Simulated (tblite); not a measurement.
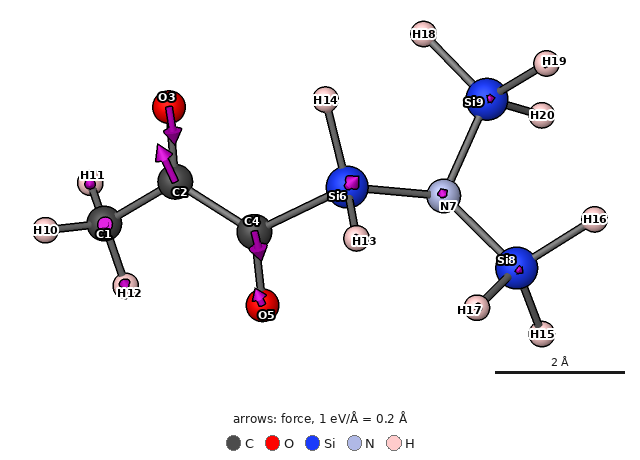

Starting geometry of C₃H₁₁NO₂Si₃ with the computed forces as purple arrows. Style: ball-and-stick. Shown at a tilt.

The calculation used tblite 0.8.0, GFN2-xTB geometry optimisation, gas phase. 

What follows when this structure is relaxed?

It isn't relaxed: the largest force vector, on C2, is 3.52 eV/Å. The final displacements have little in common with the starting forces (cosine between the two patterns 0.17). Over 195 geometry steps the energy falls by 0.780 eV. O3 moves most after the best rigid fit: 1.53 Å. By element the largest moves are O 1.53 Å, H 1.34 Å, N 0.64 Å, C 0.50 Å, Si 0.33 Å. Near-neighbour distances that change, for instance: C4–Si6 1.848 → 1.924 Å, C2–O3 1.260 → 1.209 Å, C2–C4 1.474 → 1.524 Å, Si9–H19 1.499 → 1.462 Å. Bond angles that change, for instance: C2–C4–Si6 121.2° → 110.9°, O5–C4–Si6 116.7° → 126.7°, N7–Si9–H18 115.0° → 106.9°. Among other motions, groups turn about C1–C2 by about 50°, C4–Si6 by about 50°. The run took 2.1 s on 1 thread of Arm Neoverse V1, on a shared host.
